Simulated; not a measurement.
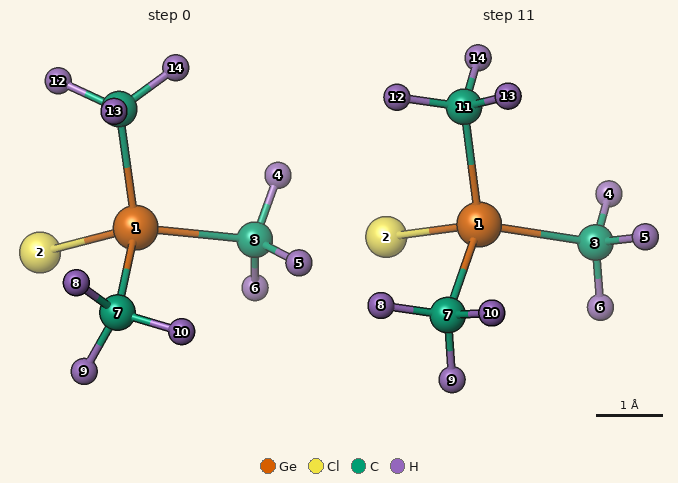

The structure of C$_{3}$H$_{9}$ClGe before (left) and after (right) a relaxation, at one scale.

Style: ball-and-stick. Shown from a free direction.

The run prepares the start of a later molecular dynamics calculation, from a guessed geometry.

All numbers below come from RHF/def2-SVP. Set-up: no spin polarisation; force threshold 0.02 eV/Å; at most 40 steps.

Question: What changed between the two?

Answer: Over 10 accepted moves (11 points after the start) the energy falls by 23.2 kJ/mol. Largest force component: 0.7 eV/Å at the start, 0.012 eV/Å at the end. The line search rejected the trial step at point 5 of the run, counted from 0. The largest moves after the best rigid fit, 0.89 Å, are those of H12 and H13. Largest moves by element: H 0.89 Å, Cl 0.26 Å, C 0.17 Å, Ge 0.11 Å. Near-neighbour distances that change, for instance: Ge1–Cl2 2.220 → 2.200 Å, C11–H12 1.110 → 1.091 Å, Ge1–C11 1.959 → 1.951 Å. Bond angles that change, for instance: Cl2–Ge1–C3 109.4° → 106.3°, C3–Ge1–C7 109.5° → 112.4°. Among other motions, groups turn about Ge1–C11 by about 50°, Ge1–C7 by about 35°, Ge1–C3 by about 30°. Cost: 34 s on 2 threads of Intel(R) Xeon(R) 6975P-C (Granite Rapids), with other jobs on the host, peak memory 0.42 GiB.

Limits of the set-up: Hartree-Fock leaves out electron correlation.
